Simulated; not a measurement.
# MoW2: one candidate structure, part 2 of 3

Aim: relax MoW2 from this start, rutile type (P4_2/mnm, No. 136), and see where it ends.

DFT PBE, scalar-relativistic, plane waves, PAW.

## (3) Coarse relaxation

input.yaml

```yaml
crystal:
  lattice:
    - [5.3639086308, 0.0, 0.0]
    - [0.0, 5.3639086308, 0.0]
    - [0.0, 0.0, 3.45489892]
  atoms:
    - { symbol: Mo, position: [0.0, 0.0, 0.0] }
    - { symbol: Mo, position: [0.5, 0.5, 0.5] }
    - { symbol: W, position: [0.306, 0.306, 0.0] }
    - { symbol: W, position: [0.194, 0.806, 0.5] }
    - { symbol: W, position: [0.694, 0.694, 0.0] }
    - { symbol: W, position: [0.806, 0.194, 0.5] }
basis:
  ecutwfc: 420
kpoints:
  mp_grid: { grid: [4, 4, 6] }
hamiltonian:
  xc: pbe
scf:
  occupations: { method: gaussian, width: 0.1 }
  lower_state_search: "off"
output:
  forces: true
  stress: true
  eigenvalues: true
relax:
  adjacent_minimum: "off"
  f_tol: 0.04
  max_steps: 70
  cell: { stress_tol: 0.4 }
```

Log:

```text
Warning: RAYON_NUM_THREADS=1 ignored (pool sized by the plan → 1); use --threads N
Engine: dft, x86_64-unknown-linux-gnu
Pseudopotentials: kind: paw
Pseudopotential: Mo, paw, valence charge 14, recommended cutoff 420 eV (normal), Mo.paw
Pseudopotential: W, paw, valence charge 14, recommended cutoff 420 eV (normal), W.paw
Functional definition: PBE
  parameter kappa = 0.804
  parameter beta = 0.06672455060314922
  exchange = pbe_x(kappa = kappa, mu = beta*pi^2/3)
  correlation = pbe_c(beta = beta)
Crystal: 6 atoms, lattice volume = 99.403 Å³
Basis set: ecut = 420 eV, 1955 PW (Γ), exchange–correlation on 72×72×48 points (8 copies of the dense FFT grid, shifted against one another)
Bands: 51, of which v1, the nominal top of the filled ones, is band 42 counted from 1 (41 counted from 0)
Symmetry: 16 space group operations
Space group: P42/mnm (ITA 136), of the structure as read, at distance tolerance 4.6e-5 Å
k-points: 24 of 96
Non-local potential: Mo, projectors of the file, l = 0: 3, l = 1: 2, l = 2: 2, l = 3: 1
Non-local potential: W, projectors of the file, l = 0: 3, l = 1: 2, l = 2: 2, l = 3: 1
PAW form: soft (Blöchl's): semilocal exchange-correlation on the pseudo side does not see the compensation charge
PAW one-centre angular grid: Mo, 590 points (default); XC on 64 Gauss nodes
PAW one-centre angular grid: W, 590 points (default); XC on 64 Gauss nodes
Initial density: superposition of atomic densities (neutral atoms: chi_scale 0, normalization atom), corrected by the library's trained network
Initial wavefunctions: pseudopotential atomic-orbital guess
Functional: x = pbe(κ = 0.804, μ = 0.2195149727645171), c = pbe(β = 0.06672455060314922)
SCF iter   1: F=—  HF=-51433.906046 eV  |F-HF|=—  |Δ(HF+E_count)|=         —  Δρ=1.23e-2  dr2=8.72e-2  ethr=1.77e-3  ⟨swp⟩=5.2  Hψ=4623  notcnv=0
preconditioner: auto → Kerker (q_TF=auto, 2.653 Å⁻¹)  [metal: Δε(μ)=0.071 eV  Ē_g=5.049 eV  σ=0.100 eV  W_gap=0.37  n_scr=38 (ndim 8)  ℏωp=22.3 eV  f_vac=0.000  D(μ)=5.27/eV (n_scr^D=46)]
SCF iter   2: F=—  HF=-51433.900161 eV  |F-HF|=—  |Δ(HF+E_count)|=   5.89e-3  Δρ=7.28e-3  dr2=3.48e-2  ethr=1.04e-4  ⟨swp⟩=1.0  Hψ=1416  notcnv=0
SCF iter   3: F=—  HF=-51433.895285 eV  |F-HF|=—  |Δ(HF+E_count)|=   4.88e-3  Δρ=8.26e-4  dr2=6.73e-4  ethr=4.14e-5  ⟨swp⟩=2.0  Hψ=1489  notcnv=0
SCF iter   4: F=—  HF=-51433.895247 eV  |F-HF|=—  |Δ(HF+E_count)|=   3.78e-5  Δρ=1.99e-4  dr2=7.23e-5  ethr=8.01e-7  ⟨swp⟩=2.0  Hψ=1561  notcnv=0
SCF iter   5: F=—  HF=-51433.895231 eV  |F-HF|=—  |Δ(HF+E_count)|=   1.58e-5  Δρ=6.41e-5  dr2=4.18e-6  ethr=8.61e-8  ⟨swp⟩=2.0  Hψ=1566  notcnv=0
SCF iter   6: F=—  HF=-51433.895232 eV  |F-HF|=—  |Δ(HF+E_count)|=   3.94e-7  Δρ=1.57e-5  dr2=2.35e-7  ethr=4.98e-9  ⟨swp⟩=2.0  Hψ=1591  notcnv=0
SCF iter   7: F=-51433.895232 eV  HF=-51433.895232 eV  |F-HF|=1.46e-11  |Δ(HF+E_count)|=   2.57e-8  Δρ=3.61e-6  dr2=1.02e-8  ethr=1.19e-10  ⟨swp⟩=9.3  Hψ=4696  notcnv=0
SCF 1 converged in 7 iterations: F = -51433.895232 eV  dr2 = 1.02e-8
relax step   1: F+E_penalty+E_count = -51433.89523166 eV  Δ(F+E_penalty+E_count) = +0.000e0 eV  max|allowed force component| = 2.112e0 eV/Å  Δτ_max = 0.0000 Å  P = +63.151 GPa  Ω = 99.403 Å³  (7 SCF iters, dr2 threshold 1.00e-7 eV, accepted)
Crystal: 6 atoms, lattice volume = 113.169 Å³
Basis set: ecut = 420 eV, 2193 PW (Γ), exchange–correlation on 72×72×48 points (8 copies of the dense FFT grid, shifted against one another)
Initial density: handed on by an earlier stage of this run
Initial wavefunctions: those handed on with the density
iter 1 solved again at ethr=7.23e-4 eV; its pass at ethr=3.10e-3 eV (dr2=6.07e-1 eV) is discarded
SCF iter   1: F=—  HF=-51437.736945 eV  |F-HF|=—  |Δ(HF+E_count)|=         —  Δρ=1.58e-2  dr2=6.07e-1  ethr=7.23e-4  ⟨swp⟩=1.0  Hψ=6489  notcnv=0
preconditioner: auto → Kerker (q_TF=auto, 2.596 Å⁻¹)  [metal: Δε(μ)=0.019 eV  Ē_g=4.303 eV  σ=0.100 eV  W_gap=0.11  n_scr=38 (ndim 8)  ℏωp=20.9 eV  f_vac=0.000  D(μ)=5.42/eV (n_scr^D=46)]
SCF iter   2: F=—  HF=-51437.666605 eV  |F-HF|=—  |Δ(HF+E_count)|=   7.03e-2  Δρ=7.38e-3  dr2=1.42e-1  ethr=7.23e-4  ⟨swp⟩=1.4  Hψ=1261  notcnv=0
SCF iter   3: F=—  HF=-51437.635892 eV  |F-HF|=—  |Δ(HF+E_count)|=   3.07e-2  Δρ=1.78e-3  dr2=8.94e-3  ethr=1.69e-4  ⟨swp⟩=2.0  Hψ=1510  notcnv=0
SCF iter   4: F=—  HF=-51437.633210 eV  |F-HF|=—  |Δ(HF+E_count)|=   2.68e-3  Δρ=5.30e-4  dr2=4.31e-4  ethr=1.06e-5  ⟨swp⟩=2.0  Hψ=1634  notcnv=0
SCF iter   5: F=—  HF=-51437.633272 eV  |F-HF|=—  |Δ(HF+E_count)|=   6.17e-5  Δρ=1.31e-4  dr2=3.03e-5  ethr=5.13e-7  ⟨swp⟩=2.0  Hψ=1640  notcnv=0
SCF iter   6: F=—  HF=-51437.633271 eV  |F-HF|=—  |Δ(HF+E_count)|=   1.64e-6  Δρ=2.58e-5  dr2=9.32e-7  ethr=3.60e-8  ⟨swp⟩=2.0  Hψ=1596  notcnv=0
SCF iter   7: F=-51437.633271 eV  HF=-51437.633271 eV  |F-HF|=2.99e-9  |Δ(HF+E_count)|=   8.09e-9  Δρ=5.49e-6  dr2=3.29e-8  ethr=7.14e-10  ⟨swp⟩=6.2  Hψ=4512  notcnv=0
SCF 2 converged in 7 iterations: F = -51437.633271 eV  dr2 = 3.29e-8
relax step   2: F+E_penalty+E_count = -51437.63327053 eV  Δ(F+E_penalty+E_count) = -3.738e0 eV  max|allowed force component| = 5.263e-1 eV/Å  Δτ_max = 0.0410 Å  P = +20.958 GPa  Ω = 113.169 Å³  energy of the carried Pulay correction = -5.153e-3 eV  (7 SCF iters, dr2 threshold 6.00e-7 eV, accepted)
Crystal: 6 atoms, lattice volume = 121.513 Å³
Basis set: ecut = 420 eV, 2401 PW (Γ), exchange–correlation on 72×72×48 points (8 copies of the dense FFT grid, shifted against one another)
iter 1 solved again at ethr=1.36e-4 eV; its pass at ethr=3.10e-3 eV (dr2=1.14e-1 eV) is discarded
SCF iter   1: F=—  HF=-51438.345147 eV  |F-HF|=—  |Δ(HF+E_count)|=         —  Δρ=6.51e-3  dr2=1.13e-1  ethr=1.36e-4  ⟨swp⟩=1.0  Hψ=5896  notcnv=0
preconditioner: auto → Kerker (q_TF=auto, 2.565 Å⁻¹)  [metal: Δε(μ)=0.030 eV  Ē_g=3.962 eV  σ=0.100 eV  W_gap=0.17  n_scr=38 (ndim 8)  ℏωp=20.2 eV  f_vac=0.000  D(μ)=6.96/eV (n_scr^D=66)]
SCF iter   2: F=—  HF=-51438.333310 eV  |F-HF|=—  |Δ(HF+E_count)|=   1.18e-2  Δρ=3.02e-3  dr2=2.60e-2  ethr=1.35e-4  ⟨swp⟩=1.4  Hψ=1233  notcnv=0
SCF iter   3: F=—  HF=-51438.328470 eV  |F-HF|=—  |Δ(HF+E_count)|=   4.84e-3  Δρ=7.46e-4  dr2=1.59e-3  ethr=3.09e-5  ⟨swp⟩=2.0  Hψ=1503  notcnv=0
SCF iter   4: F=—  HF=-51438.328012 eV  |F-HF|=—  |Δ(HF+E_count)|=   4.58e-4  Δρ=2.01e-4  dr2=6.87e-5  ethr=1.89e-6  ⟨swp⟩=2.0  Hψ=1640  notcnv=0
SCF iter   5: F=—  HF=-51438.328011 eV  |F-HF|=—  |Δ(HF+E_count)|=   1.27e-6  Δρ=4.40e-5  dr2=3.04e-6  ethr=8.18e-8  ⟨swp⟩=2.2  Hψ=1599  notcnv=0
SCF iter   6: F=-51438.328011 eV  HF=-51438.328011 eV  |F-HF|=1.50e-8  |Δ(HF+E_count)|=   2.91e-7  Δρ=9.36e-6  dr2=1.22e-7  ethr=7.14e-10  ⟨swp⟩=6.9  Hψ=4882  notcnv=0
SCF 3 converged in 6 iterations: F = -51438.328011 eV  dr2 = 1.22e-7
relax step   3: F+E_penalty+E_count = -51438.32801096 eV  Δ(F+E_penalty+E_count) = -6.947e-1 eV  max|allowed force component| = 1.134e-1 eV/Å  Δτ_max = 0.0164 Å  P = +5.604 GPa  Ω = 121.513 Å³  energy of the carried Pulay correction = -7.966e-3 eV  (6 SCF iters, dr2 threshold 6.00e-7 eV, accepted)
Crystal: 6 atoms, lattice volume = 125.904 Å³
Basis set: ecut = 420 eV, 2473 PW (Γ), exchange–correlation on 72×72×48 points (8 copies of the dense FFT grid, shifted against one another)
iter 1 solved again at ethr=2.88e-5 eV; its pass at ethr=3.10e-3 eV (dr2=2.42e-2 eV) is discarded
SCF iter   1: F=—  HF=-51438.398356 eV  |F-HF|=—  |Δ(HF+E_count)|=         —  Δρ=2.90e-3  dr2=2.42e-2  ethr=2.88e-5  ⟨swp⟩=1.0  Hψ=5398  notcnv=0
preconditioner: auto → Kerker (q_TF=auto, 2.550 Å⁻¹)  [metal: Δε(μ)=0.007 eV  Ē_g=3.800 eV  σ=0.100 eV  W_gap=0.04  n_scr=38 (ndim 8)  ℏωp=19.9 eV  f_vac=0.000  D(μ)=7.66/eV (n_scr^D=70)]
SCF iter   2: F=—  HF=-51438.395998 eV  |F-HF|=—  |Δ(HF+E_count)|=   2.36e-3  Δρ=1.28e-3  dr2=5.03e-3  ethr=2.88e-5  ⟨swp⟩=1.4  Hψ=1237  notcnv=0
SCF iter   3: F=—  HF=-51438.395141 eV  |F-HF|=—  |Δ(HF+E_count)|=   8.57e-4  Δρ=3.37e-4  dr2=3.44e-4  ethr=5.99e-6  ⟨swp⟩=2.0  Hψ=1471  notcnv=0
SCF iter   4: F=—  HF=-51438.394982 eV  |F-HF|=—  |Δ(HF+E_count)|=   1.59e-4  Δρ=9.64e-5  dr2=1.66e-5  ethr=4.10e-7  ⟨swp⟩=2.0  Hψ=1636  notcnv=0
SCF iter   5: F=—  HF=-51438.394981 eV  |F-HF|=—  |Δ(HF+E_count)|=   1.12e-6  Δρ=2.31e-5  dr2=9.33e-7  ethr=1.97e-8  ⟨swp⟩=2.0  Hψ=1634  notcnv=0
SCF iter   6: F=-51438.394981 eV  HF=-51438.394981 eV  |F-HF|=8.25e-9  |Δ(HF+E_count)|=   7.75e-8  Δρ=4.61e-6  dr2=3.52e-8  ethr=7.14e-10  ⟨swp⟩=5.8  Hψ=4502  notcnv=0
SCF 4 converged in 6 iterations: F = -51438.394981 eV  dr2 = 3.52e-8
relax step   4: F+E_penalty+E_count = -51438.39498133 eV  Δ(F+E_penalty+E_count) = -6.697e-2 eV  max|allowed force component| = 1.916e-2 eV/Å  Δτ_max = 0.0039 Å  P = -0.540 GPa  Ω = 125.904 Å³  energy of the carried Pulay correction = -9.364e-3 eV  (6 SCF iters, dr2 threshold 6.00e-7 eV, accepted)
Crystal: 6 atoms, lattice volume = 125.512 Å³
Basis set: ecut = 420 eV, 2465 PW (Γ), exchange–correlation on 72×72×48 points (8 copies of the dense FFT grid, shifted against one another)
iter 1 solved again at ethr=2.73e-7 eV; its pass at ethr=3.10e-3 eV (dr2=2.29e-4 eV) is discarded
SCF iter   1: F=—  HF=-51438.396116 eV  |F-HF|=—  |Δ(HF+E_count)|=         —  Δρ=3.27e-4  dr2=1.97e-4  ethr=2.73e-7  ⟨swp⟩=2.8  Hψ=5430  notcnv=0
preconditioner: auto → Kerker (q_TF=auto, 2.552 Å⁻¹)  [metal: Δε(μ)=0.036 eV  Ē_g=3.819 eV  σ=0.100 eV  W_gap=0.20  n_scr=38 (ndim 8)  ℏωp=19.9 eV  f_vac=0.000  D(μ)=7.55/eV (n_scr^D=70)]
SCF iter   2: F=—  HF=-51438.396055 eV  |F-HF|=—  |Δ(HF+E_count)|=   6.14e-5  Δρ=1.78e-4  dr2=5.18e-5  ethr=2.35e-7  ⟨swp⟩=1.2  Hψ=1231  notcnv=0
SCF iter   3: F=—  HF=-51438.396044 eV  |F-HF|=—  |Δ(HF+E_count)|=   1.03e-5  Δρ=3.98e-5  dr2=3.32e-6  ethr=6.17e-8  ⟨swp⟩=2.5  Hψ=1633  notcnv=0
iter 4 did not close the SCF: its close was put off for the readings that it lacked (scf_convergence_deferred on its scf_iter line)
SCF iter   4: F=-51438.396044 eV  HF=-51438.396044 eV  |F-HF|=6.03e-8  |Δ(HF+E_count)|=   5.66e-7  Δρ=1.04e-5  dr2=1.83e-7  ethr=3.95e-9  ⟨swp⟩=2.0  Hψ=1612  notcnv=0
iter 5 did not close the SCF: its close was put off for the readings that it lacked (scf_convergence_deferred on its scf_iter line)
SCF iter   5: F=-51438.396044 eV  HF=-51438.396044 eV  |F-HF|=3.21e-9  |Δ(HF+E_count)|=   1.26e-8  Δρ=2.67e-6  dr2=1.39e-8  ethr=2.17e-10  ⟨swp⟩=2.0  Hψ=1647  notcnv=0
SCF iter   6: F=-51438.396044 eV  HF=-51438.396044 eV  |F-HF|=8.73e-11  |Δ(HF+E_count)|=  2.04e-10  Δρ=6.63e-7  dr2=7.15e-10  ethr=1.65e-11  ⟨swp⟩=1.9  Hψ=2959  notcnv=0
SCF 5 converged in 6 iterations: F = -51438.396044 eV  dr2 = 7.15e-10
relax step   5: F+E_penalty+E_count = -51438.39604372 eV  Δ(F+E_penalty+E_count) = -1.062e-3 eV  max|allowed force component| = 7.261e-3 eV/Å  Δτ_max = 0.0018 Å  P = -0.029 GPa  Ω = 125.512 Å³  energy of the carried Pulay correction = -9.241e-3 eV  (6 SCF iters, dr2 threshold 6.00e-7 eV, accepted)
Basis set: ecut = 420 eV, 2465 PW (Γ), exchange–correlation on 80×80×54 points (8 copies of the dense FFT grid, shifted against one another)
Initial wavefunctions: pseudopotential atomic-orbital guess (no wavefunctions were taken with the density)
iter 1 solved again at ethr=5.02e-8 eV; its pass at ethr=3.10e-3 eV (dr2=4.21e-5 eV) is discarded
SCF iter   1: F=—  HF=-51438.405683 eV  |F-HF|=—  |Δ(HF+E_count)|=         —  Δρ=4.91e-4  dr2=1.89e-5  ethr=5.02e-8  ⟨swp⟩=4.0  Hψ=7725  notcnv=0
preconditioner: auto → Kerker (q_TF=auto, 2.552 Å⁻¹)  [metal: Δε(μ)=0.035 eV  Ē_g=3.819 eV  σ=0.100 eV  W_gap=0.19  n_scr=38 (ndim 8)  ℏωp=19.9 eV  f_vac=0.000  D(μ)=7.56/eV (n_scr^D=70)]
SCF iter   2: F=—  HF=-51438.406147 eV  |F-HF|=—  |Δ(HF+E_count)|=   4.63e-4  Δρ=2.54e-4  dr2=4.89e-6  ethr=2.25e-8  ⟨swp⟩=1.0  Hψ=1224  notcnv=0
SCF iter   3: F=—  HF=-51438.406310 eV  |F-HF|=—  |Δ(HF+E_count)|=   1.64e-4  Δρ=8.79e-6  dr2=3.21e-8  ethr=5.83e-9  ⟨swp⟩=2.8  Hψ=2300  notcnv=0
iter 4 did not close the SCF: its close was put off for the readings that it lacked (scf_convergence_deferred on its scf_iter line)
SCF iter   4: F=-51438.406310 eV  HF=-51438.406310 eV  |F-HF|=4.99e-9  |Δ(HF+E_count)|=   1.62e-8  Δρ=2.58e-6  dr2=3.50e-9  ethr=3.83e-11  ⟨swp⟩=2.4  Hψ=1547  notcnv=0
iter 5 did not close the SCF: its close was put off for the readings that it lacked (scf_convergence_deferred on its scf_iter line)
SCF iter   5: F=-51438.406310 eV  HF=-51438.406310 eV  |F-HF|=5.82e-11  |Δ(HF+E_count)|=   5.62e-9  Δρ=2.29e-7  dr2=6.13e-11  ethr=4.17e-12  ⟨swp⟩=2.1  Hψ=1620  notcnv=0
SCF iter   6: F=-51438.406310 eV  HF=-51438.406310 eV  |F-HF|=1.46e-11  |Δ(HF+E_count)|=  5.82e-11  Δρ=6.09e-8  dr2=9.51e-12  ethr=1.00e-12  ⟨swp⟩=2.6  Hψ=2994  notcnv=0
SCF 6 converged in 6 iterations: F = -51438.406310 eV  dr2 = 9.51e-12
relax step   6: F+E_penalty+E_count = -51438.40631026 eV  Δ(F+E_penalty+E_count) = -1.027e-2 eV  max|allowed force component| = 7.635e-3 eV/Å  Δτ_max = 0.0000 Å  P = +0.039 GPa  Ω = 125.512 Å³  stress off target by 2.30e-1 GPa  SCF on the basis re-selected at this cell (its energy is not comparable with the rows above)  (6 SCF iters)
basis re-selected at this cell: Δ(F+E_penalty+E_count) = -1.027e-2 eV, ΔP = +0.069 GPa vs the last step (what re-selecting the basis moved, of the pressure what is left beyond the Pulay correction that the steps carried, after the strain that the cell walked since its last selection, with what the two solves' SCF thresholds leave and, on support functions, any second-order correction that the steps lacked; it is no measure of the basis error at this ecutwfc). The dense FFT grid was sized anew with the basis: this SCF ran on 40×40×27 points, the steps before it on 36×36×24, so part of this shift can come from that change (see relax.cell in the input reference). This SCF's stress stands 2.30e-1 GPa from its target on what of the cell is left free (relax.cell.stress_tol is 4.00e-1 GPa) and its largest allowed force component is 7.63e-3 eV/Å (relax.f_tol is 4.00e-2 eV/Å): within both
SCF converged after 6 iterations
Free energy (F): -51438.406310 eV
Harris-Foulkes:  -51438.406310 eV  (|F-HF|=1.46e-11)
Internal energy: -51438.368524 eV  (E = F + TS)
E sigma→0 (E₀):  -51438.387417 eV
Entropy (-TS):   -0.037787 eV (-6.298 meV/atom)
Fermi energy:    15.579360 eV
--- Per-component energies (eV) ---
  E_band       = -952.839651
  E_kinetic    = 2673.367516
  E_local      = -6251.064205  (includes V_loc(G=0)·N_el)
  E_nonlocal   = 304.718203
  E_hartree    = 2256.070820
  E_xc         = -1422.999278
  E_vxc        = -1397.893044  (∫ρ·V_xc dr)
  E_paw        = -40657.184418  (= ΣΔE_a)
  E_vpaw       = -794.109505  (= ΣTr[D̂ρ^β])
  E_aug_tail   = -0.000165  (compensation charges beyond the density's cutoff)
  E_ewald      = -8341.276995
  E_smearing   = -0.037787  (= −TS)
  E_closure    = -0.000000  (closes the sum)
  Σ components = -51438.406310   (vs F -51438.406310, Δ=0.00e0)
--- Forces (eV/Å), atoms counted from 1 ---
  atom   1  Mo     0.00000000    -0.00000000     0.00000000
  atom   2  Mo     0.00000000    -0.00000000     0.00000000
  atom   3  W      0.00763472     0.00763472     0.00000000
  atom   4  W     -0.00763472     0.00763472     0.00000000
  atom   5  W     -0.00763472    -0.00763472     0.00000000
  atom   6  W      0.00763472    -0.00763472     0.00000000
  max |Σ_I F_I| component: 1.04e-17 eV/Å
--- Stress (GPa, compression-positive) ---
       -0.056194       0.000000       0.000000
        0.000000      -0.056194       0.000000
        0.000000       0.000000       0.230184
  P = ⅓ Tr σ = 0.0393 GPa (0.393 kbar)
--- Band table (eV; the first three rows and the last of 24) ---
  k-point 0: bands = ["-58.5620", "-58.5530", "-58.5530", "-58.5514", "-44.7384", "-44.7227", "-23.0120", "-23.0120", "-22.9162", "-22.9058", "-22.8499", "-22.8251", "-22.8251", "-22.8162", "-22.8053", "-22.7817", "-22.7389", "-22.7389", "-18.9752", "-18.9752", "-18.9181", "-18.8213", "-18.7248", "-18.7248", "8.6130", "10.6086", "11.4444", "11.8114", "11.8674", "11.8674", "12.1309", "12.1309", "12.4824", "12.9271", "13.8185", "14.4264", "14.4264", "14.4644", "14.4890", "14.5778", "15.5124", "15.6313", "15.6313", "16.1169", "16.1169", "16.6836", "17.4131", "17.5888", "17.6530", "17.6631", "17.6631"]
  k-point 1: bands = ["-58.5609", "-58.5528", "-58.5528", "-58.5517", "-44.7379", "-44.7243", "-22.9974", "-22.9974", "-22.9421", "-22.9089", "-22.8602", "-22.8327", "-22.8327", "-22.8223", "-22.8122", "-22.7689", "-22.7689", "-22.7478", "-18.9468", "-18.9468", "-18.9130", "-18.8285", "-18.7300", "-18.7300", "9.0311", "10.7955", "11.3959", "11.3959", "11.7596", "12.1807", "12.3673", "12.6790", "13.1148", "13.1148", "13.5225", "14.0750", "14.0750", "14.2646", "14.6326", "14.8059", "15.5323", "15.6471", "15.6471", "16.2346", "16.2346", "16.6585", "17.2225", "17.2225", "17.3584", "17.7155", "18.0171"]
  k-point 2: bands = ["-58.5583", "-58.5530", "-58.5524", "-58.5524", "-44.7360", "-44.7281", "-22.9685", "-22.9591", "-22.9591", "-22.9196", "-22.8893", "-22.8511", "-22.8511", "-22.8393", "-22.8335", "-22.8335", "-22.7751", "-22.7394", "-18.8969", "-18.8860", "-18.8860", "-18.8475", "-18.7453", "-18.7453", "10.1330", "11.1792", "11.3656", "11.3656", "12.1440", "12.2678", "12.5378", "13.0475", "13.1030", "13.4019", "13.4019", "13.7496", "14.3075", "14.3075", "15.1126", "15.3262", "15.3262", "15.5683", "15.6891", "15.9060", "16.6125", "16.6125", "16.7792", "16.9500", "16.9500", "17.6360", "18.2773"]
  k-point 23: bands = ["-58.5552", "-58.5552", "-58.5523", "-58.5523", "-44.7326", "-44.7326", "-22.9670", "-22.9670", "-22.9394", "-22.9394", "-22.9205", "-22.9205", "-22.8570", "-22.8570", "-22.8113", "-22.8113", "-22.7438", "-22.7438", "-18.8730", "-18.8730", "-18.8501", "-18.8501", "-18.7602", "-18.7602", "11.5680", "11.5680", "11.5974", "11.5974", "12.0298", "12.0298", "12.1682", "12.1682", "12.8739", "12.8739", "13.6495", "13.6495", "14.5128", "14.5128", "15.3814", "15.3814", "15.9166", "15.9166", "16.4817", "16.4817", "17.2000", "17.2000", "17.2691", "17.2691", "17.2817", "17.2817", "17.5145"]
--- Relaxed structure (5 steps of the walk, 5 accepted, 1 SCFs on fresh bases) ---
  F+E_penalty+E_count = -51438.40631026 eV   max|allowed force component| = 7.635e-3 eV/Å   (the final SCF, on the basis selected at the relaxed cell)
  cell:  # Å, volume = 125.5123 Å³
    - [5.779906854056595, -3.2336312738050515e-33, 0.0]
    - [-2.2300905336586565e-33, 5.779906854056595, 0.0]
    - [0.0, 0.0, 3.757029786243229]
  atoms:
    - { symbol: Mo, position: [3.9752061776578265e-19, 1.0106456383875779e-19, 0.0] }
    - { symbol: Mo, position: [0.5, 0.5, 0.49999999999999994] }
    - { symbol: W, position: [0.2981634224104823, 0.2981634224104823, 0.0] }
    - { symbol: W, position: [0.20183657758951762, 0.7981634224104822, 0.49999999999999994] }
    - { symbol: W, position: [0.7018365775895175, 0.7018365775895175, 0.0] }
    - { symbol: W, position: [0.7981634224104822, 0.20183657758951762, 0.49999999999999994] }
```

Run time: 23 s. Hardware: 1 thread of an x86-64 CPU, shared host; peak memory 0.5 GiB.

The steps of the relaxation:

| step | E - E(step 1) (eV/cell) | largest force component (eV/Å) | pressure (GPa) | volume (Å³) |
| --- | --- | --- | --- | --- |
| 1 | 0.0000 | 2.1122 | 63.15 | 99.40 |
| 2 | -3.7380 | 0.5263 | 20.96 | 113.17 |
| 3 | -4.4328 | 0.1134 | 5.60 | 121.51 |
| 4 | -4.4997 | 0.0192 | -0.54 | 125.90 |
| 5 | -4.5008 | 0.0073 | -0.03 | 125.51 |
| 6 | -4.5111 | 0.0076 | 0.04 | 125.51 |

Step 1 is the start. Step 6 repeats the geometry before it on a plane-wave basis chosen anew for that cell, so its energy need not be comparable with the rows above.

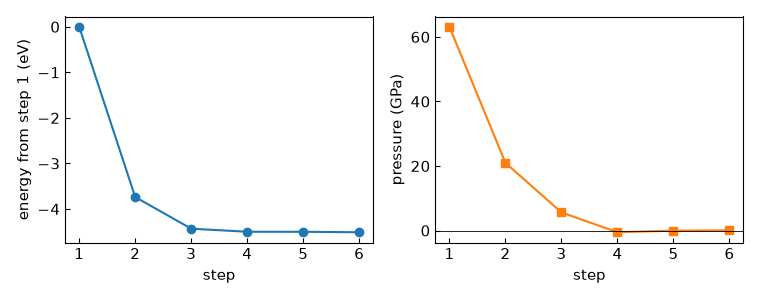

Energy and pressure along the relaxation.

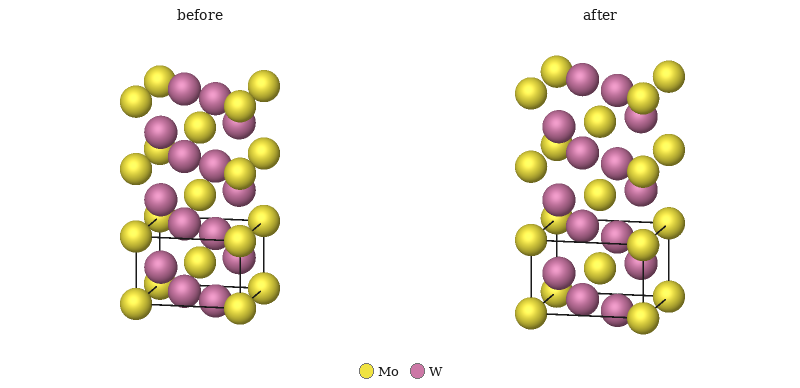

Before and after, at one scale.

|  | before | after | change |
| --- | --- | --- | --- |
| a (Å) | 5.364 | 5.780 | +7.8 % |
| b (Å) | 5.364 | 5.780 | +7.8 % |
| c (Å) | 3.455 | 3.757 | +8.7 % |
| volume (Å³/atom) | 16.57 | 20.92 | +26.3 % |
| shortest distance (Å) | 2.269 | 2.437 | +7.4 % |
| space group (0.01 Å) | P4_2/mnm | P4_2/mnm | same |

The run keeps the 16 symmetry operations of the start, so it could not have lowered the symmetry.

[end of part 2 of 3]
